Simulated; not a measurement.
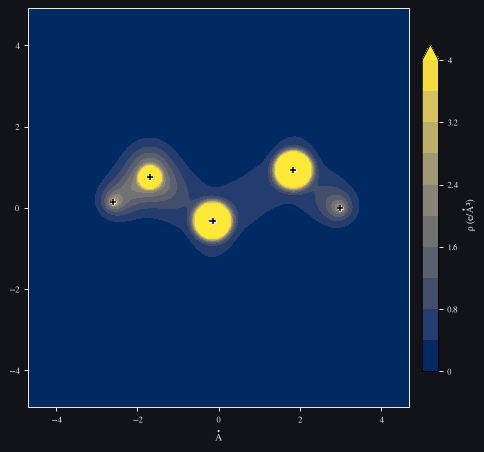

The total electron density on a plane through atoms (crosses mark nuclei in the plane).

The calculation used RKS PBE0-D4/def2-TZVPP.

Candidates:
A. ClF$_{2}$H$_{3}$OSi$_{2}$···HF
B. CH$_{14}$ClFSi$_{4}$
C. Cl$_{2}$H$_{2}$O$_{2}$Si···SiH$_{4}$···H$_{2}$O

### Which candidate gave the map?

Candidate B: CH$_{14}$ClFSi$_{4}$ on the plane of atoms Si3, Si1 and C5, which holds Si, C and H. C–Si (1.88 Å): ρ at the midpoint is about 0.94 e/Å³. Si–Si (2.35 Å): ρ is about 0.62 e/Å³ halfway.

Timing: 3 timed runs behind this (PBE0-D4/def2-TZVPP) took 3.5 to 10 s of wall time each, on one NVIDIA H100 GPU, with 4 threads of AMD EPYC 7R13. Shared hosts and GPUs; development build.
